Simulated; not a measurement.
Molecular dynamics, with input and output: BNH$_{5}$F (part 1 of 5)

- system: BNH$_{5}$F
- method: RKS BLYP-D4/def2-SVP

It belongs to a series of runs on one base structure; here: dynamics from the highest image of the converged band. Figures and captions count atoms from 1; the log counts them from 0 in places.

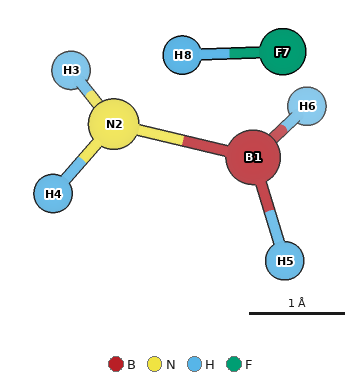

The structure as given in the input (ball-and-stick view, seen at a tilt; atoms are numbered from 1 in the order of the input). Bond lengths as drawn: B–H 1.21 Å, B–N 1.52 Å, F–H 1.08 Å and H–N 1.03 Å.

The input:
```yaml
crystal:
  periodic: [false, false, false]
  atoms:
    - { symbol: B, position_ang: [-0.006526, 0.086747, 0.235746] }
    - { symbol: "N", position_ang: [-0.012339, 0.058984, 1.75403] }
    - { symbol: H, position_ang: [-0.807193, -0.383763, 2.226407] }
    - { symbol: H, position_ang: [0.863302, -0.163388, 2.238561] }
    - { symbol: H, position_ang: [1.079091, -0.019422, -0.288487] }
    - { symbol: H, position_ang: [-1.019591, -0.300993, -0.301152] }
    - { symbol: F, position_ang: [-0.248045, 1.888829, 0.379002] }
    - { symbol: H, position_ang: [-0.194201, 1.431407, 1.359594] }
basis:
  gaussian: { orbitals: def2-SVP }
hamiltonian:
  xc: blyp
  dispersion: d4
md:
  timestep: 0.5
  n_steps: 200
  ensemble: nve
  temperature: 100.0
  initial_velocities: maxwell_boltzmann
  seed: 11152
```

Hardware: 1 thread of Arm Neoverse V1, 24 GiB of memory available, shared host.

Launch command:
```bash
dft run input.yaml --threads 1 --pin off --max-ram 2048MiB --backend cpu --events-out ev --progress --plain --runs-dir out
```

What the program printed:
```
Engine: dft, aarch64-unknown-linux-gnu
Functional definition: BLYP
  parameter beta = 0.0042
  parameter a = 0.04918
  parameter b = 0.132
  parameter c = 0.2533
  parameter d = 0.349
  exchange = b88_x(beta = beta)
  correlation = lyp_c(a = a, b = b, c = c, d = d)
764 factors; their error is unknown
mean field evaluation 1: about -4952.8989 eV, gradient 5.8e1 eV
mean field evaluation 2: about -4938.9698 eV, gradient 9.4e1 eV
mean field evaluation 4: about -4959.7489 eV, gradient 8.1e0 eV
mean field evaluation 8: about -4959.8092 eV, gradient 1.9e-1 eV
mean field -4959.80925715 eV, -182.2696283208 hartree, gradient 4.3e-5 eV, S^2 0.000000; 0 other end points of the search recorded, 0 dependent functions left out
the calculation of the forces begins
reference -4959.80953236 eV, -182.2696384346 hartree; 13, 13 occupied and 54, 54 virtual orbitals, 764 factors
md step     0: t =     0.00 fs  T =   100.0 K  F+E_penalty+E_count = -4959.99810334 eV  E_kin = 0.077556 eV  conserved = -4959.92054734 eV  (25 SCF iters)
these checks for a lower state are left out or cut short: starts, cluster_reference, orbital_swaps, neighbouring_geometries, increment
764 factors; their error is unknown
mean field evaluation 16: about -4959.8442 eV, gradient 6.6e-1 eV
mean field -4959.80549047 eV, -182.2694898978 hartree, gradient 1.1e-5 eV, S^2 0.000000; 0 other end points of the search recorded, 0 dependent functions left out
the calculation of the forces begins
reference -4959.80576544 eV, -182.2695000030 hartree; 13, 13 occupied and 54, 54 virtual orbitals, 764 factors
md step     1: t =     0.50 fs  T =    95.3 K  F+E_penalty+E_count = -4959.99440850 eV  E_kin = 0.073919 eV  conserved = -4959.92048980 eV  (31 SCF iters)
[... from here on the SCF iterations and repeated set-up lines of each step are left out, up to the last step ...]
md step     2: t =     1.00 fs  T =    82.8 K  F+E_penalty+E_count = -4959.98452920 eV  E_kin = 0.064238 eV  conserved = -4959.92029136 eV  (31 SCF iters)
md step     3: t =     1.50 fs  T =    66.5 K  F+E_penalty+E_count = -4959.97161795 eV  E_kin = 0.051592 eV  conserved = -4959.92002600 eV  (31 SCF iters)
md step     4: t =     2.00 fs  T =    51.6 K  F+E_penalty+E_count = -4959.95981902 eV  E_kin = 0.040009 eV  conserved = -4959.91980985 eV  (31 SCF iters)
md step     5: t =     2.50 fs  T =    42.2 K  F+E_penalty+E_count = -4959.95249015 eV  E_kin = 0.032751 eV  conserved = -4959.91973901 eV  (31 SCF iters)
md step     6: t =     3.00 fs  T =    39.9 K  F+E_penalty+E_count = -4959.95074770 eV  E_kin = 0.030917 eV  conserved = -4959.91983108 eV  (31 SCF iters)
md step     7: t =     3.50 fs  T =    42.8 K  F+E_penalty+E_count = -4959.95319369 eV  E_kin = 0.033175 eV  conserved = -4959.92001861 eV  (31 SCF iters)
md step     8: t =     4.00 fs  T =    47.4 K  F+E_penalty+E_count = -4959.95692380 eV  E_kin = 0.036725 eV  conserved = -4959.92019830 eV  (31 SCF iters)
md step     9: t =     4.50 fs  T =    50.0 K  F+E_penalty+E_count = -4959.95910134 eV  E_kin = 0.038810 eV  conserved = -4959.92029155 eV  (31 SCF iters)
md step    10: t =     5.00 fs  T =    48.9 K  F+E_penalty+E_count = -4959.95819018 eV  E_kin = 0.037915 eV  conserved = -4959.92027476 eV  (31 SCF iters)
md step    11: t =     5.50 fs  T =    44.1 K  F+E_penalty+E_count = -4959.95436213 eV  E_kin = 0.034189 eV  conserved = -4959.92017342 eV  (31 SCF iters)
md step    12: t =     6.00 fs  T =    37.5 K  F+E_penalty+E_count = -4959.94913385 eV  E_kin = 0.029095 eV  conserved = -4959.92003884 eV  (31 SCF iters)
md step    13: t =     6.50 fs  T =    31.8 K  F+E_penalty+E_count = -4959.94457487 eV  E_kin = 0.024650 eV  conserved = -4959.91992504 eV  (31 SCF iters)
md step    14: t =     7.00 fs  T =    29.1 K  F+E_penalty+E_count = -4959.94245348 eV  E_kin = 0.022581 eV  conserved = -4959.91987207 eV  (31 SCF iters)
md step    15: t =     7.50 fs  T =    30.6 K  F+E_penalty+E_count = -4959.94359542 eV  E_kin = 0.023699 eV  conserved = -4959.91989656 eV  (31 SCF iters)
md step    16: t =     8.00 fs  T =    35.6 K  F+E_penalty+E_count = -4959.94761642 eV  E_kin = 0.027628 eV  conserved = -4959.91998865 eV  (26 SCF iters)
md step    17: t =     8.50 fs  T =    42.5 K  F+E_penalty+E_count = -4959.95308157 eV  E_kin = 0.032967 eV  conserved = -4959.92011470 eV  (31 SCF iters)
md step    18: t =     9.00 fs  T =    48.8 K  F+E_penalty+E_count = -4959.95804492 eV  E_kin = 0.037819 eV  conserved = -4959.92022563 eV  (31 SCF iters)
md step    19: t =     9.50 fs  T =    52.3 K  F+E_penalty+E_count = -4959.96082742 eV  E_kin = 0.040556 eV  conserved = -4959.92027150 eV  (30 SCF iters)
md step    20: t =    10.00 fs  T =    52.3 K  F+E_penalty+E_count = -4959.96078855 eV  E_kin = 0.040565 eV  conserved = -4959.92022326 eV  (31 SCF iters)
md step    21: t =    10.50 fs  T =    49.8 K  F+E_penalty+E_count = -4959.95874819 eV  E_kin = 0.038653 eV  conserved = -4959.92009551 eV  (31 SCF iters)
md step    22: t =    11.00 fs  T =    47.4 K  F+E_penalty+E_count = -4959.95672379 eV  E_kin = 0.036771 eV  conserved = -4959.91995317 eV  (31 SCF iters)
md step    23: t =    11.50 fs  T =    47.7 K  F+E_penalty+E_count = -4959.95691500 eV  E_kin = 0.037031 eV  conserved = -4959.91988368 eV  (31 SCF iters)
md step    24: t =    12.00 fs  T =    52.1 K  F+E_penalty+E_count = -4959.96037730 eV  E_kin = 0.040435 eV  conserved = -4959.91994180 eV  (31 SCF iters)
md step    25: t =    12.50 fs  T =    59.4 K  F+E_penalty+E_count = -4959.96620727 eV  E_kin = 0.046100 eV  conserved = -4959.92010715 eV  (31 SCF iters)
md step    26: t =    13.00 fs  T =    66.5 K  F+E_penalty+E_count = -4959.97185369 eV  E_kin = 0.051560 eV  conserved = -4959.92029412 eV  (31 SCF iters)
md step    27: t =    13.50 fs  T =    69.6 K  F+E_penalty+E_count = -4959.97441018 eV  E_kin = 0.054004 eV  conserved = -4959.92040620 eV  (31 SCF iters)
md step    28: t =    14.00 fs  T =    66.7 K  F+E_penalty+E_count = -4959.97208970 eV  E_kin = 0.051699 eV  conserved = -4959.92039039 eV  (31 SCF iters)
md step    29: t =    14.50 fs  T =    57.8 K  F+E_penalty+E_count = -4959.96506532 eV  E_kin = 0.044810 eV  conserved = -4959.92025558 eV  (31 SCF iters)
md step    30: t =    15.00 fs  T =    45.5 K  F+E_penalty+E_count = -4959.95536961 eV  E_kin = 0.035313 eV  conserved = -4959.92005673 eV  (31 SCF iters)
md step    31: t =    15.50 fs  T =    33.8 K  F+E_penalty+E_count = -4959.94606532 eV  E_kin = 0.026200 eV  conserved = -4959.91986525 eV  (31 SCF iters)
md step    32: t =    16.00 fs  T =    26.3 K  F+E_penalty+E_count = -4959.94013316 eV  E_kin = 0.020390 eV  conserved = -4959.91974287 eV  (31 SCF iters)
md step    33: t =    16.50 fs  T =    25.5 K  F+E_penalty+E_count = -4959.93949147 eV  E_kin = 0.019766 eV  conserved = -4959.91972530 eV  (26 SCF iters)
md step    34: t =    17.00 fs  T =    31.7 K  F+E_penalty+E_count = -4959.94441848 eV  E_kin = 0.024602 eV  conserved = -4959.91981600 eV  (31 SCF iters)
md step    35: t =    17.50 fs  T =    43.2 K  F+E_penalty+E_count = -4959.95348840 eV  E_kin = 0.033500 eV  conserved = -4959.91998793 eV  (31 SCF iters)
md step    36: t =    18.00 fs  T =    56.5 K  F+E_penalty+E_count = -4959.96400039 eV  E_kin = 0.043810 eV  conserved = -4959.92019085 eV  (31 SCF iters)
md step    37: t =    18.50 fs  T =    67.6 K  F+E_penalty+E_count = -4959.97278404 eV  E_kin = 0.052422 eV  conserved = -4959.92036195 eV  (30 SCF iters)
md step    38: t =    19.00 fs  T =    73.2 K  F+E_penalty+E_count = -4959.97720076 eV  E_kin = 0.056760 eV  conserved = -4959.92044063 eV  (30 SCF iters)
md step    39: t =    19.50 fs  T =    71.8 K  F+E_penalty+E_count = -4959.97609196 eV  E_kin = 0.055703 eV  conserved = -4959.92038905 eV  (31 SCF iters)
md step    40: t =    20.00 fs  T =    64.6 K  F+E_penalty+E_count = -4959.97034292 eV  E_kin = 0.050127 eV  conserved = -4959.92021548 eV  (31 SCF iters)
md step    41: t =    20.50 fs  T =    55.1 K  F+E_penalty+E_count = -4959.96271254 eV  E_kin = 0.042727 eV  conserved = -4959.91998591 eV  (31 SCF iters)
md step    42: t =    21.00 fs  T =    47.7 K  F+E_penalty+E_count = -4959.95678459 eV  E_kin = 0.036981 eV  conserved = -4959.91980373 eV  (31 SCF iters)
md step    43: t =    21.50 fs  T =    45.9 K  F+E_penalty+E_count = -4959.95537979 eV  E_kin = 0.035624 eV  conserved = -4959.91975561 eV  (31 SCF iters)
md step    44: t =    22.00 fs  T =    50.8 K  F+E_penalty+E_count = -4959.95924519 eV  E_kin = 0.039388 eV  conserved = -4959.91985727 eV  (31 SCF iters)
md step    45: t =    22.50 fs  T =    60.3 K  F+E_penalty+E_count = -4959.96681338 eV  E_kin = 0.046768 eV  conserved = -4959.92004584 eV  (31 SCF iters)
md step    46: t =    23.00 fs  T =    70.8 K  F+E_penalty+E_count = -4959.97515460 eV  E_kin = 0.054932 eV  conserved = -4959.92022230 eV  (31 SCF iters)
md step    47: t =    23.50 fs  T =    78.9 K  F+E_penalty+E_count = -4959.98148306 eV  E_kin = 0.061172 eV  conserved = -4959.92031069 eV  (31 SCF iters)
md step    48: t =    24.00 fs  T =    82.6 K  F+E_penalty+E_count = -4959.98434347 eV  E_kin = 0.064054 eV  conserved = -4959.92028939 eV  (31 SCF iters)
md step    49: t =    24.50 fs  T =    82.3 K  F+E_penalty+E_count = -4959.98398527 eV  E_kin = 0.063799 eV  conserved = -4959.92018586 eV  (31 SCF iters)
md step    50: t =    25.00 fs  T =    79.8 K  F+E_penalty+E_count = -4959.98196950 eV  E_kin = 0.061917 eV  conserved = -4959.92005245 eV  (26 SCF iters)
md step    51: t =    25.50 fs  T =    77.9 K  F+E_penalty+E_count = -4959.98036374 eV  E_kin = 0.060422 eV  conserved = -4959.91994135 eV  (31 SCF iters)
md step    52: t =    26.00 fs  T =    78.7 K  F+E_penalty+E_count = -4959.98091818 eV  E_kin = 0.061031 eV  conserved = -4959.91988736 eV  (31 SCF iters)
md step    53: t =    26.50 fs  T =    83.3 K  F+E_penalty+E_count = -4959.98450417 eV  E_kin = 0.064603 eV  conserved = -4959.91990077 eV  (31 SCF iters)
md step    54: t =    27.00 fs  T =    91.5 K  F+E_penalty+E_count = -4959.99094388 eV  E_kin = 0.070977 eV  conserved = -4959.91996708 eV  (31 SCF iters)
md step    55: t =    27.50 fs  T =   102.1 K  F+E_penalty+E_count = -4959.99923048 eV  E_kin = 0.079176 eV  conserved = -4959.92005455 eV  (31 SCF iters)
md step    56: t =    28.00 fs  T =   113.4 K  F+E_penalty+E_count = -4960.00804057 eV  E_kin = 0.087919 eV  conserved = -4959.92012164 eV  (30 SCF iters)
md step    57: t =    28.50 fs  T =   124.1 K  F+E_penalty+E_count = -4960.01639845 eV  E_kin = 0.096270 eV  conserved = -4959.92012856 eV  (30 SCF iters)
md step    58: t =    29.00 fs  T =   134.4 K  F+E_penalty+E_count = -4960.02429625 eV  E_kin = 0.104242 eV  conserved = -4959.92005404 eV  (30 SCF iters)
md step    59: t =    29.50 fs  T =   145.8 K  F+E_penalty+E_count = -4960.03300209 eV  E_kin = 0.113088 eV  conserved = -4959.91991446 eV  (30 SCF iters, 3 dispersion substeps)
md step    60: t =    30.00 fs  T =   161.2 K  F+E_penalty+E_count = -4960.04477444 eV  E_kin = 0.125003 eV  conserved = -4959.91977149 eV  (30 SCF iters, 3 dispersion substeps)
md step    61: t =    30.50 fs  T =   183.3 K  F+E_penalty+E_count = -4960.06189929 eV  E_kin = 0.142189 eV  conserved = -4959.91970994 eV  (30 SCF iters, 3 dispersion substeps)
md step    62: t =    31.00 fs  T =   213.6 K  F+E_penalty+E_count = -4960.08541189 eV  E_kin = 0.165624 eV  conserved = -4959.91978790 eV  (30 SCF iters, 3 dispersion substeps)
md step    63: t =    31.50 fs  T =   250.5 K  F+E_penalty+E_count = -4960.11424997 eV  E_kin = 0.194256 eV  conserved = -4959.91999372 eV  (30 SCF iters, 3 dispersion substeps)
md step    64: t =    32.00 fs  T =   290.4 K  F+E_penalty+E_count = -4960.14545867 eV  E_kin = 0.225209 eV  conserved = -4959.92024935 eV  (30 SCF iters, 3 dispersion substeps)
md step    65: t =    32.50 fs  T =   328.7 K  F+E_penalty+E_count = -4960.17539497 eV  E_kin = 0.254938 eV  conserved = -4959.92045684 eV  (30 SCF iters, 3 dispersion substeps)
md step    66: t =    33.00 fs  T =   361.9 K  F+E_penalty+E_count = -4960.20124281 eV  E_kin = 0.280696 eV  conserved = -4959.92054679 eV  (30 SCF iters, 3 dispersion substeps)
md step    67: t =    33.50 fs  T =   388.9 K  F+E_penalty+E_count = -4960.22209963 eV  E_kin = 0.301605 eV  conserved = -4959.92049509 eV  (30 SCF iters, 3 dispersion substeps)
md step    68: t =    34.00 fs  T =   411.4 K  F+E_penalty+E_count = -4960.23934256 eV  E_kin = 0.319030 eV  conserved = -4959.92031212 eV  (26 SCF iters, 3 dispersion substeps)
md step    69: t =    34.50 fs  T =   433.7 K  F+E_penalty+E_count = -4960.25638633 eV  E_kin = 0.336349 eV  conserved = -4959.92003715 eV  (30 SCF iters, 3 dispersion substeps)
md step    70: t =    35.00 fs  T =   461.8 K  F+E_penalty+E_count = -4960.27793302 eV  E_kin = 0.358182 eV  conserved = -4959.91975084 eV  (30 SCF iters, 3 dispersion substeps)
md step    71: t =    35.50 fs  T =   501.6 K  F+E_penalty+E_count = -4960.30860097 eV  E_kin = 0.389018 eV  conserved = -4959.91958283 eV  (30 SCF iters, 3 dispersion substeps)
md step    72: t =    36.00 fs  T =   556.1 K  F+E_penalty+E_count = -4960.35093054 eV  E_kin = 0.431261 eV  conserved = -4959.91966913 eV  (30 SCF iters, 3 dispersion substeps)
md step    73: t =    36.50 fs  T =   623.3 K  F+E_penalty+E_count = -4960.40346527 eV  E_kin = 0.483412 eV  conserved = -4959.92005281 eV  (30 SCF iters, 3 dispersion substeps)
md step    74: t =    37.00 fs  T =   695.8 K  F+E_penalty+E_count = -4960.46028778 eV  E_kin = 0.539673 eV  conserved = -4959.92061518 eV  (30 SCF iters, 3 dispersion substeps)
md step    75: t =    37.50 fs  T =   763.0 K  F+E_penalty+E_count = -4960.51290097 eV  E_kin = 0.591778 eV  conserved = -4959.92112287 eV  (30 SCF iters, 3 dispersion substeps)
md step    76: t =    38.00 fs  T =   815.4 K  F+E_penalty+E_count = -4960.55373364 eV  E_kin = 0.632372 eV  conserved = -4959.92136186 eV  (30 SCF iters, 3 dispersion substeps)
md step    77: t =    38.50 fs  T =   848.5 K  F+E_penalty+E_count = -4960.57934210 eV  E_kin = 0.658093 eV  conserved = -4959.92124875 eV  (30 SCF iters, 3 dispersion substeps)
md step    78: t =    39.00 fs  T =   865.0 K  F+E_penalty+E_count = -4960.59167702 eV  E_kin = 0.670824 eV  conserved = -4959.92085257 eV  (30 SCF iters, 3 dispersion substeps)
md step    79: t =    39.50 fs  T =   872.5 K  F+E_penalty+E_count = -4960.59705179 eV  E_kin = 0.676710 eV  conserved = -4959.92034194 eV  (30 SCF iters, 3 dispersion substeps)
md step    80: t =    40.00 fs  T =   881.5 K  F+E_penalty+E_count = -4960.60356886 eV  E_kin = 0.683665 eV  conserved = -4959.91990385 eV  (30 SCF iters, 3 dispersion substeps)
md step    81: t =    40.50 fs  T =   900.7 K  F+E_penalty+E_count = -4960.61823186 eV  E_kin = 0.698560 eV  conserved = -4959.91967152 eV  (30 SCF iters, 3 dispersion substeps)
md step    82: t =    41.00 fs  T =   935.0 K  F+E_penalty+E_count = -4960.64486525 eV  E_kin = 0.725179 eV  conserved = -4959.91968590 eV  (30 SCF iters, 3 dispersion substeps)
md step    83: t =    41.50 fs  T =   984.5 K  F+E_penalty+E_count = -4960.68342940 eV  E_kin = 0.763521 eV  conserved = -4959.91990813 eV  (30 SCF iters, 3 dispersion substeps)
md step    84: t =    42.00 fs  T =  1044.8 K  F+E_penalty+E_count = -4960.73057474 eV  E_kin = 0.810311 eV  conserved = -4959.92026412 eV  (30 SCF iters, 3 dispersion substeps)
md step    85: t =    42.50 fs  T =  1109.0 K  F+E_penalty+E_count = -4960.78079705 eV  E_kin = 0.860115 eV  conserved = -4959.92068157 eV  (30 SCF iters, 3 dispersion substeps)
md step    86: t =    43.00 fs  T =  1168.9 K  F+E_penalty+E_count = -4960.82763671 eV  E_kin = 0.906541 eV  conserved = -4959.92109540 eV  (26 SCF iters, 3 dispersion substeps)
md step    87: t =    43.50 fs  T =  1216.4 K  F+E_penalty+E_count = -4960.86481530 eV  E_kin = 0.943389 eV  conserved = -4959.92142617 eV  (30 SCF iters, 3 dispersion substeps)
md step    88: t =    44.00 fs  T =  1245.5 K  F+E_penalty+E_count = -4960.88756088 eV  E_kin = 0.965992 eV  conserved = -4959.92156865 eV  (29 SCF iters, 3 dispersion substeps)
md step    89: t =    44.50 fs  T =  1254.3 K  F+E_penalty+E_count = -4960.89423894 eV  E_kin = 0.972813 eV  conserved = -4959.92142565 eV  (28 SCF iters, 3 dispersion substeps)
md step    90: t =    45.00 fs  T =  1246.5 K  F+E_penalty+E_count = -4960.88770979 eV  E_kin = 0.966707 eV  conserved = -4959.92100300 eV  (29 SCF iters, 3 dispersion substeps)
md step    91: t =    45.50 fs  T =  1230.7 K  F+E_penalty+E_count = -4960.87500854 eV  E_kin = 0.954506 eV  conserved = -4959.92050231 eV  (29 SCF iters, 3 dispersion substeps)
md step    92: t =    46.00 fs  T =  1217.1 K  F+E_penalty+E_count = -4960.86416321 eV  E_kin = 0.943903 eV  conserved = -4959.92026039 eV  (29 SCF iters, 3 dispersion substeps)
md step    93: t =    46.50 fs  T =  1210.3 K  F+E_penalty+E_count = -4960.85916766 eV  E_kin = 0.938663 eV  conserved = -4959.92050500 eV  (28 SCF iters, 3 dispersion substeps)
md step    94: t =    47.00 fs  T =  1206.3 K  F+E_penalty+E_count = -4960.85668384 eV  E_kin = 0.935551 eV  conserved = -4959.92113245 eV  (29 SCF iters, 3 dispersion substeps)
md step    95: t =    47.50 fs  T =  1193.7 K  F+E_penalty+E_count = -4960.84758038 eV  E_kin = 0.925812 eV  conserved = -4959.92176875 eV  (29 SCF iters, 3 dispersion substeps)
md step    96: t =    48.00 fs  T =  1161.0 K  F+E_penalty+E_count = -4960.82243928 eV  E_kin = 0.900387 eV  conserved = -4959.92205272 eV  (29 SCF iters, 3 dispersion substeps)
md step    97: t =    48.50 fs  T =  1102.6 K  F+E_penalty+E_count = -4960.77701390 eV  E_kin = 0.855165 eV  conserved = -4959.92184882 eV  (29 SCF iters, 3 dispersion substeps)
md step    98: t =    49.00 fs  T =  1022.7 K  F+E_penalty+E_count = -4960.71443782 eV  E_kin = 0.793180 eV  conserved = -4959.92125770 eV  (29 SCF iters, 3 dispersion substeps)
md step    99: t =    49.50 fs  T =   932.7 K  F+E_penalty+E_count = -4960.64384427 eV  E_kin = 0.723337 eV  conserved = -4959.92050718 eV  (29 SCF iters, 3 dispersion substeps)
md step   100: t =    50.00 fs  T =   847.3 K  F+E_penalty+E_count = -4960.57693593 eV  E_kin = 0.657102 eV  conserved = -4959.91983372 eV  (29 SCF iters, 3 dispersion substeps)
md step   101: t =    50.50 fs  T =   780.0 K  F+E_penalty+E_count = -4960.52432397 eV  E_kin = 0.604923 eV  conserved = -4959.91940078 eV  (29 SCF iters, 3 dispersion substeps)
md step   102: t =    51.00 fs  T =   739.7 K  F+E_penalty+E_count = -4960.49293474 eV  E_kin = 0.573667 eV  conserved = -4959.91926759 eV  (29 SCF iters, 3 dispersion substeps)
md step   103: t =    51.50 fs  T =   729.3 K  F+E_penalty+E_count = -4960.48500618 eV  E_kin = 0.565599 eV  conserved = -4959.91940727 eV  (29 SCF iters, 3 dispersion substeps)
md step   104: t =    52.00 fs  T =   746.2 K  F+E_penalty+E_count = -4960.49844142 eV  E_kin = 0.578691 eV  conserved = -4959.91975006 eV  (25 SCF iters, 3 dispersion substeps)
md step   105: t =    52.50 fs  T =   783.5 K  F+E_penalty+E_count = -4960.52790218 eV  E_kin = 0.607689 eV  conserved = -4959.92021303 eV  (29 SCF iters, 3 dispersion substeps)
md step   106: t =    53.00 fs  T =   832.3 K  F+E_penalty+E_count = -4960.56619287 eV  E_kin = 0.645496 eV  conserved = -4959.92069700 eV  (28 SCF iters, 3 dispersion substeps)
md step   107: t =    53.50 fs  T =   883.0 K  F+E_penalty+E_count = -4960.60592408 eV  E_kin = 0.684854 eV  conserved = -4959.92107046 eV  (29 SCF iters, 3 dispersion substeps)
md step   108: t =    54.00 fs  T =   928.9 K  F+E_penalty+E_count = -4960.64160335 eV  E_kin = 0.720417 eV  conserved = -4959.92118655 eV  (29 SCF iters, 3 dispersion substeps)
md step   109: t =    54.50 fs  T =   968.1 K  F+E_penalty+E_count = -4960.67179723 eV  E_kin = 0.750826 eV  conserved = -4959.92097110 eV  (29 SCF iters, 3 dispersion substeps)
md step   110: t =    55.00 fs  T =  1005.0 K  F+E_penalty+E_count = -4960.70001254 eV  E_kin = 0.779463 eV  conserved = -4959.92054922 eV  (28 SCF iters, 3 dispersion substeps)
```

Time and hardware: the BLYP-D4/def2-SVP dynamics run behind this (8 atoms in its input) took 5.1 min of wall time on one thread of Arm Neoverse V1. The machine was shared, so the time is rough. The program was a development build.
